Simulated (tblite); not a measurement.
# C3H6O3 (1,3,5-trioxane): GFN2-xTB

Aim: the electronic atomisation energy of C3H6O3 (1,3,5-trioxane) at GFN2-xTB, from 4 runs. 

The calculation is run with tblite 0.8.0.

15 further runs of the same task are left out: 15 set aside as unsound or not needed.

## 1. Starting point

The species is C3H6O3 (12 atoms), meant as a singlet with charge 0. SMILES: `C1OCOCO1`. Geometry: optimised at GFN2-xTB. The six-membered ring is boat-like, not the chair, which as a rule lies lower.

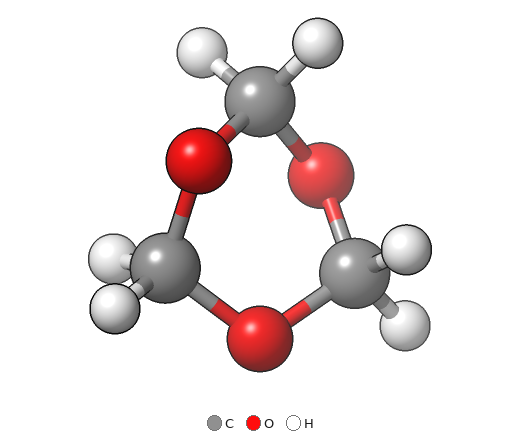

Viewed from a chosen angle; carbon grey, oxygen red, hydrogen white.

## 2. Vibrational wavenumbers at GFN2-xTB

geom.xyz reads:

```xyz
12

C     -0.914474    -0.601370     0.776231
O      0.282129    -0.251800     1.434330
C      1.179631     0.366020     0.539964
O      1.027937    -0.118946    -0.758196
C     -0.237961     0.214389    -1.266705
O     -1.211513     0.285954    -0.257129
H     -0.831404    -1.632738     0.383893
H     -1.723117    -0.539944     1.507574
H      2.192282     0.122086     0.867933
H      1.024625     1.461512     0.560464
H     -0.485440    -0.564509    -2.004643
H     -0.225596     1.203845    -1.749716
```

script.py reads:

```python
import json
import numpy as np
from tblite.interface import Calculator
from tblite.interface import symbols_to_numbers
from ase.data import atomic_masses

symbols = list(map(str, np.loadtxt("geom.xyz", skiprows=2, usecols=0, dtype=str, ndmin=1)))
numbers = np.array(symbols_to_numbers(symbols))
positions = np.loadtxt("geom.xyz", skiprows=2, usecols=(1, 2, 3), ndmin=2) / 0.529177210903

tb = Calculator("GFN2-xTB", numbers, positions, charge=0, uhf=0)
tb.set("verbosity", 0)
tb.set("accuracy", 0.01)
res = tb.singlepoint()
h = 0.005  # bohr
n = positions.size
H, D = np.zeros((n, n)), np.zeros((n, 3))
for a in range(n):
    g, d = [], []
    for sign in (1, -1):
        x = positions.ravel().copy()
        x[a] += sign * h
        tb.update(x.reshape(-1, 3))
        y = tb.singlepoint()
        g.append(y.get('gradient').ravel())
        d.append(y.get('dipole'))
    H[a], D[a] = (g[0] - g[1]) / (2 * h), (d[0] - d[1]) / (2 * h)
mass = np.repeat(atomic_masses[numbers], 3)
H = (H + H.T) / 2 / np.sqrt(np.outer(mass, mass))
# project out translations and rotations
com = positions - atomic_masses[numbers] @ positions / atomic_masses[numbers].sum()
T = [np.tile(v, len(numbers)) for v in np.eye(3)] + [np.cross(com, v).ravel() for v in np.eye(3)]
U, sv, _ = np.linalg.svd((np.array(T) * np.sqrt(mass)).T)
Q = U[:, (sv > 1e-3 * sv.max()).sum():]
w, V = np.linalg.eigh(Q.T @ H @ Q)
freq = np.sign(w) * np.sqrt(np.abs(w)) * 5140.487
inten = (((Q @ V).T / np.sqrt(mass)) @ D) ** 2
inten = inten.sum(axis=1) * 974.88
print(f"E = {res.get('energy'):.8f} Eh, max gradient {np.abs(res.get('gradient')).max():.2e} Eh/bohr")
print("mode   frequency/cm^-1   IR/(km/mol)")
for i, (v, s) in enumerate(zip(freq, inten), 1):
    print(f"{i:4d} {v:14.2f} {s:14.3f}")
zpe = freq[freq > 0].sum() / 2 / 219474.63
print(f"imaginary modes: {(freq < -10).sum()}, zero-point energy {zpe:.6f} Eh = {zpe * 2625.4996:.4f} kJ/mol")
out = {k: np.asarray(res.get(k)).tolist() for k in ("energy", "gradient", "charges", "dipole", "orbital-energies", "orbital-occupations")}
out.update(symbols=symbols, positions=(positions * 0.529177210903).tolist(), frequencies=freq.tolist(), intensities=inten.tolist(), zpe=zpe)
json.dump(out, open("results.json", "w"))
```

Started as:

```bash
$ python script.py
```

Output:

```text
E = -21.67273521 Eh, max gradient 1.67e-05 Eh/bohr
mode   frequency/cm^-1   IR/(km/mol)
   1          75.60         11.367
   2         292.23         20.805
   3         307.06          5.084
   4         520.33         13.888
   5         526.62          2.487
   6         750.18          1.753
   7         932.26         31.585
   8         965.89         13.051
   9         968.86         60.317
  10         995.06          9.007
  11        1049.42         20.875
  12        1088.96        194.173
  13        1109.37         35.585
  14        1116.11        227.089
  15        1117.66        105.507
  16        1202.72          3.838
  17        1224.76         30.556
  18        1258.04         12.906
  19        1324.01         30.895
  20        1325.47         29.869
  21        1332.94          0.831
  22        1457.46          0.030
  23        1458.81          0.927
  24        1466.24          0.152
  25        2803.21          0.031
  26        2806.14        137.414
  27        2861.81         52.873
  28        2885.96         49.146
  29        2987.89          7.791
  30        2990.12         26.590
imaginary modes: 0, zero-point energy 0.093863 Eh = 246.4378 kJ/mol
```

Wall time 1.2 s (1 thread of Intel Xeon at 2.50GHz (Skylake/Cascade Lake), shared host).

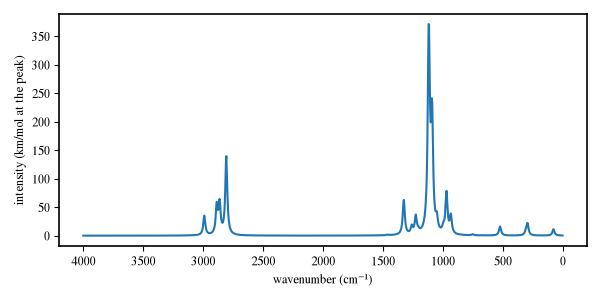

Harmonic infrared spectrum, unscaled, lines broadened by 10 cm⁻¹.

## 3. The C atom: the energy at GFN2-xTB

input.xyz reads:

```xyz
1

C      0.000000     0.000000     0.000000
```

script.py reads:

```python
import json
import numpy as np
from tblite.interface import Calculator
from tblite.interface import symbols_to_numbers

symbols = list(map(str, np.loadtxt("input.xyz", skiprows=2, usecols=0, dtype=str, ndmin=1)))
numbers = np.array(symbols_to_numbers(symbols))
positions = np.loadtxt("input.xyz", skiprows=2, usecols=(1, 2, 3), ndmin=2) / 0.52917721

tb = Calculator("GFN2-xTB", numbers, positions, charge=0, uhf=2)
tb.set("accuracy", 0.1)
tb.add("spin-polarization", 1.0)
res = tb.singlepoint()

print(f"total energy: {res.get('energy') * 2625.4996:.8f} kJ/mol")
eps = np.atleast_2d(res.get("orbital-energies")) * 27.211386
occ = np.atleast_2d(res.get("orbital-occupations"))
filled = occ.sum(axis=0) if eps.shape[0] == 1 else occ[0]
homo = np.nonzero(filled > 0.5)[0].max()
print("  MO   occupation   energy/eV")
for i in range(max(0, homo - 4), min(eps.shape[1], homo + 5)):
    print(f"{i + 1:4d} {filled[i]:10.4f} {eps[0, i]:12.4f}")
mu = res.get("dipole") * 2.541746
print(f"Dipole moment: {np.linalg.norm(mu):.4f} D, components " + " ".join(f"{c:.4f}" for c in mu))
q = res.get("charges")
print("Charges:", " ".join(f"{s}{i + 1}={c:+.4f}" for i, (s, c) in enumerate(zip(symbols, q))))
out = {k: np.asarray(res.get(k)).tolist() for k in ("energy", "gradient", "charges", "dipole", "orbital-energies", "orbital-occupations")}
out.update(symbols=symbols, positions=(positions * 0.529177210903).tolist())
json.dump(out, open("results.json", "w"))
```

Started as:

```bash
$ python script.py
```

Output:

```text
------------------------------------------------------------
  cycle        total energy    energy error   density error
------------------------------------------------------------
      1     -1.838646371365  -1.8386464E+00   5.2223297E-01
      2     -1.838646371365   0.0000000E+00   3.1333978E-01
      3     -1.838646371365   0.0000000E+00   1.8798507E-05
      4     -1.838646371365   0.0000000E+00   8.7722993E-14
------------------------------------------------------------

 total:                                   0.001 sec
total energy: -4827.36531256 kJ/mol
  MO   occupation   energy/eV
   1     1.0000     -20.1878
   2     0.6667     -14.1114
   3     0.6667     -14.1114
   4     0.6667     -14.1114
Dipole moment: 0.0000 D, components 0.0000 0.0000 0.0000
Charges: C1=+0.0000
```

Run time: 0.35 s. Hardware: 1 thread of Intel Xeon at 2.50GHz (Skylake/Cascade Lake), shared host.

## 4. The H atom: the energy at GFN2-xTB

job.py reads:

```python
import json
import numpy as np
from ase import Atoms
from ase.units import Bohr
from tblite.ase import TBLite
from ase.units import Debye

atoms = Atoms(["H"], positions=Bohr * np.array([
    [0.000000, 0.000000, 0.000000],
]))
start = atoms.get_positions()

atoms.calc = TBLite(
    method="GFN2-xTB",
    multiplicity=2,
    accuracy=0.1,
    spin_polarization=1.0,
)
print(f"Potential energy: {atoms.get_potential_energy():.6f} eV")
print(f"Dipole: {np.linalg.norm(atoms.get_dipole_moment()) / Debye:.4f} D")
for a, q in zip(atoms, atoms.get_charges()):
    print(f"{a.symbol}{a.index + 1} {q:+.4f}")
json.dump(dict(energy=atoms.get_potential_energy(), forces=atoms.get_forces().tolist(), dipole=atoms.get_dipole_moment().tolist(), charges=atoms.get_charges().tolist(),
               symbols=atoms.get_chemical_symbols(), start=start.tolist(), final=atoms.positions.tolist()), open("results.json", "w"))
```

Run the same way, it converges to -0.42930 Eh (log not shown).

## 5. The O atom: the energy at GFN2-xTB

script.py reads:

```python
"""GFN2-xTB single point with ASE"""
import json
import numpy as np
from ase import Atoms
from ase.units import Bohr
from tblite.ase import TBLite
from ase.units import Debye

mol = Atoms(["O"], positions=Bohr * np.array([
    [0.000000, 0.000000, 0.000000],
]))
start = mol.get_positions()

mol.calc = TBLite(
    method="GFN2-xTB",
    multiplicity=3,
    accuracy=0.1,
    spin_polarization=1.0,
    verbosity=0,
)
print(f"Energy: {mol.get_potential_energy():.6f} eV")
print(f"Dipole: {np.linalg.norm(mol.get_dipole_moment()) / Debye:.4f} D")
print("Charges:", np.round(mol.get_charges(), 4))
json.dump(dict(energy=mol.get_potential_energy(), forces=mol.get_forces().tolist(), dipole=mol.get_dipole_moment().tolist(), charges=mol.get_charges().tolist(),
               symbols=mol.get_chemical_symbols(), start=start.tolist(), final=mol.positions.tolist()), open("results.json", "w"))
```

Started as:

```bash
$ python script.py
```

Output:

```text
Energy: -104.037481 eV
Dipole: 0.0000 D
Charges: [0.]
```

It took 0.49 s on 1 thread of Intel Xeon at 2.50GHz (Skylake/Cascade Lake), shared host.

## 6. Outcome

Level: GFN2-xTB.

| quantity | value |
| --- | --- |
| molecule: total energy | -21.67274 Eh |
| molecule: dipole moment | 0.82 D |
| molecule: HOMO energy | -11.34 eV |
| molecule: LUMO energy | 0.16 eV |
| molecule: HOMO–LUMO gap | 11.51 eV |
| molecule: largest force on an atom | 0.001 eV/Å |
| molecule: lowest harmonic wavenumber | 76 cm⁻¹ |
| molecule: highest harmonic wavenumber | 2990 cm⁻¹ |
| molecule: zero-point energy | 246.4 kJ/mol |
| C atom: total energy | -1.83865 Eh |
| C atom: dipole moment | 0.00 D |
| C atom: HOMO energy (as the program lists it) | -14.11 eV |
| C atom: largest force on an atom | 0.000 eV/Å |
| H atom: total energy | -0.42930 Eh |
| H atom: dipole moment | 0.00 D |
| H atom: largest force on an atom | 0.000 eV/Å |
| O atom: total energy | -3.82331 Eh |
| O atom: dipole moment | 0.00 D |
| O atom: largest force on an atom | 0.000 eV/Å |
| electronic atomisation energy | 57.446 eV |

**Reading.** Taking the molecule apart into free atoms costs 57.45 eV (1325 kcal/mol), before zero-point energy and without spin-orbit coupling. Tight-binding and semi-empirical models aren't fitted to free atoms, so this value can be far from the true one. All 30 modes (molecule) are real, so the shape is a minimum at this level. Mulliken charges (molecule) run from -0.33 on O2 to +0.23 on C3.
